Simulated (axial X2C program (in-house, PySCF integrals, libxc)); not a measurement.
## Run report: AtI⁻, relativistic diatomic calculation

- system: AtI⁻. The reference is closed-shell AtI; the roots are the vertical energy changes on adding an electron to it, which gives states of AtI⁻. The distance is the PBE0 minimum at charge 0.
- method: EOM-EA-CCSD, two-component X2C with atomic mean-field Coulomb and Gaunt terms, At dyall-acv3z, I dyall-acv3z (cores contracted) (axial X2C program (in-house, PySCF integrals, libxc))

**Input file**
```
{"zs": [85, 53], "q": -1, "bas": ["dyall-acv3z", "dyall-acv3z"], "r0": 2.8, "eom": "ea", "thr": -1.0, "nmax": 92, "grid": [1, 0.96, 1.045, 0.92, 1.09, 1.15], "rq": 0}
```

The line is the task of a batch: nuclear charges, charge, bases, a first guess of the distance and further settings. This report covers the levels named above. The log is that of the reference distance 2.833 Å.

Launched within a batch (the task file carries these settings):
```bash
python <driver script> task.json out
```

**Log**
```
two-component X2C + atomic mean field  HF
basis functions 304  fitting functions 1595  grid points 5803
iter        total energy     max residual
   1     -29986.377364634     4.32e+01
   2     -29987.890506012     5.94e+00
   3     -29988.185630913     1.70e+00
   4     -29988.204297128     1.62e-01
   5     -29988.204631448     4.23e-02
   6     -29988.204757737     1.56e-02
   7     -29988.204766097     9.52e-03
   8     -29988.204767673     1.98e-03
   9     -29988.204767970     1.99e-03
  10     -29988.204768019     3.78e-04
  11     -29988.204768033     2.41e-04
  12     -29988.204768037     1.28e-04
  13     -29988.204768038     5.83e-05
  14     -29988.204768039     3.64e-05
  15     -29988.204768039     2.91e-05
  16     -29988.204768039     4.48e-06
  17     -29988.204768039     2.41e-06
  18     -29988.204768039     1.94e-06
converged
one-electron -42630.63715004  Coulomb 12423.39006935  exact exchange -595.15019185  xc functional 0.00000000  nuclear repulsion 841.49076428  atomic mean-field constant -27.29825978
correlated 14  virtual 344  natural virtual 92  E(MP2) -0.267661907  MP2 remainder -0.036183726
iter   CCSD correlation   residual
   1     -0.250192478   1.15e-01
   2     -0.257556085   4.17e-02
   3     -0.258240599   1.30e-02
   4     -0.258276194   5.38e-03
   5     -0.258292783   1.76e-03
   6     -0.258289468   7.12e-04
   7     -0.258290737   3.20e-04
   8     -0.258292587   1.67e-04
   9     -0.258291509   9.16e-05
  10     -0.258291584   4.60e-05
  11     -0.258291376   1.76e-05
  12     -0.258291450   7.42e-06
  13     -0.258291458   3.11e-06
(T) -0.01009341948403352  T1 0.0151  D1 0.0293  max T2 0.061
EOM-EA-CCSD roots
2*Omega      energy/Eh   energy/eV  one-particle weight
    1      -0.05840280     -1.5892      0.949
    1       0.03395777      0.9240      0.977
    1       0.04347833      1.1831      0.983
    1       0.05312519      1.4456      0.988
    1       0.06893518      1.8758      0.982
    3       0.05450299      1.4831      0.990
    3       0.08125796      2.2111      0.989
    3       0.10814071      2.9427      0.003
    3       0.14105350      3.8383      0.968
    5       0.13991836      3.8074      0.952
    5       0.15352777      4.1777      0.019
    7       0.17296510      4.7066      0.000
```

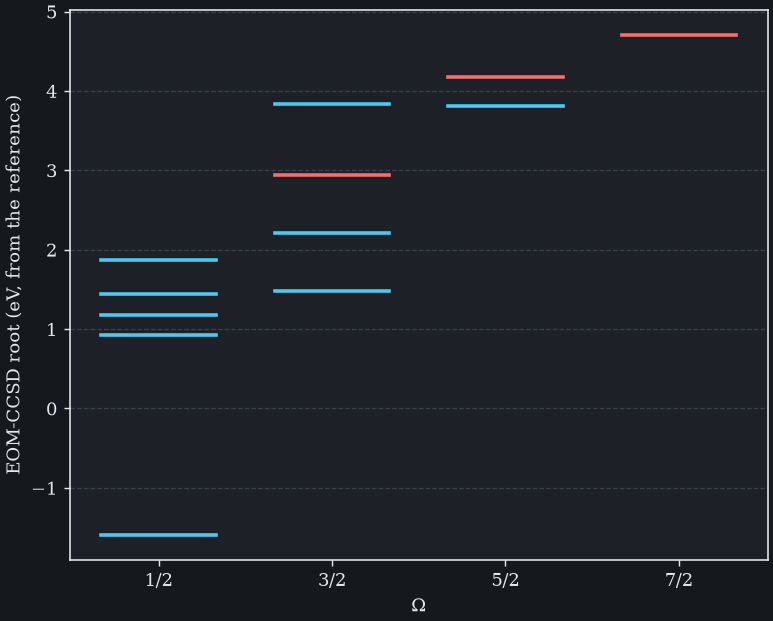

**Figure 1.** EOM-CCSD roots by Ω at 2.83 Å; roots whose one-particle weight is under 0.8 have the second colour. The lowest has Ω = 1/2 and lies at −1.589 eV, with one-particle weight 0.95. 3 of the 12 roots are less well described at this level.

**Summary**

| quantity | value |
| --- | --- |
| outcome | converged |
| HF energy of the reference AtI | −29988.20477 hartree |
| MP2 energy of the reference AtI | −29988.47243 hartree |
| CCSD energy of the reference AtI (with the MP2 share of the virtual spinors left out of the coupled-cluster step) | −29988.49924 hartree |
| CCSD(T) energy of the reference AtI | −29988.50934 hartree |
| T1 diagnostic (spinor form; for a closed shell √2 times the usual value) | 0.015 |
| hardware | 1 thread of Arm Neoverse V2, 24 GiB of memory available, shared host |
| wall time | 21 s |
| peak memory | 1 GiB |
